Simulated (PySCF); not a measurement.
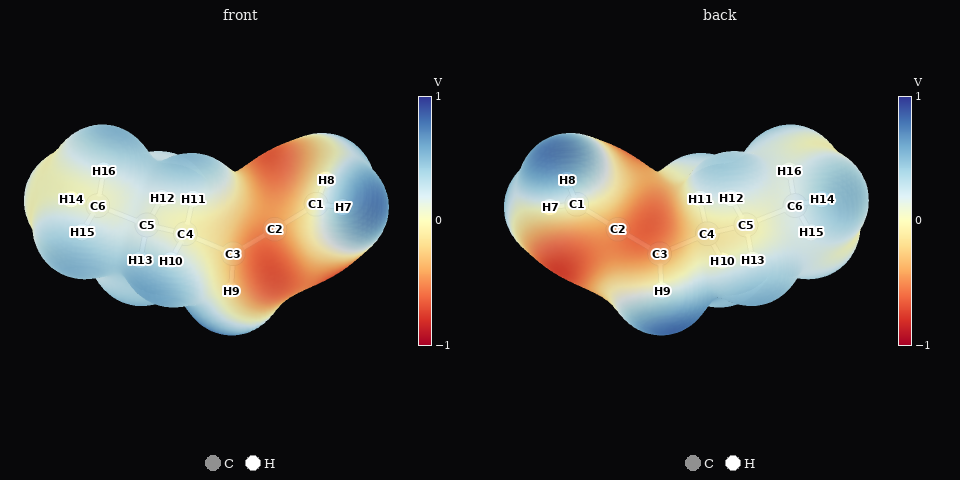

Figure. C$_{6}$H$_{10}$. The molecular electrostatic potential painted on the density surface at 0.002 e/bohr³, seen from the front and from behind; red is negative and blue positive.

Geometry: GFN2-xTB.

Method: PBE0/pcSseg-1, SCF density, gas phase, non-relativistic (PySCF).

```xyz
16

C     3.2956    0.2413   -0.2966
C     2.2232   -0.0033    0.3860
C     1.1392   -0.2283    1.0604
C    -0.1813    0.4323    0.7790
C    -1.1983   -0.5841    0.2523
C    -2.5528    0.0597   -0.0143
H     3.9954    1.0083   -0.0040
H     3.5429   -0.3193   -1.1845
H     1.1434   -0.9540    1.8644
H    -0.5649    0.8778    1.7015
H    -0.0449    1.2285    0.0446
H    -0.8137   -1.0247   -0.6704
H    -1.3146   -1.3898    0.9814
H    -3.2568   -0.6765   -0.3954
H    -2.9615    0.4842    0.9003
H    -2.4585    0.8569   -0.7486
```

Describe the electrostatic potential map.

The most negative region (about −0.7 V, or −16 kcal/mol for a unit charge) lies over C1, C2 and C3, the most positive (about +0.8 V, or +18 kcal/mol for a unit charge) over H7, H8 and H9.

How polar is the molecule by this calculation?

Its dipole moment is 0.48 D.

Timing: the PBE0/pcSseg-1 NMR shielding run behind this (16 atoms in its input) needed 46 s of wall time on one thread of Intel Xeon at 2.7 GHz, with a peak memory of 0.71 GiB. The host was shared with other jobs.
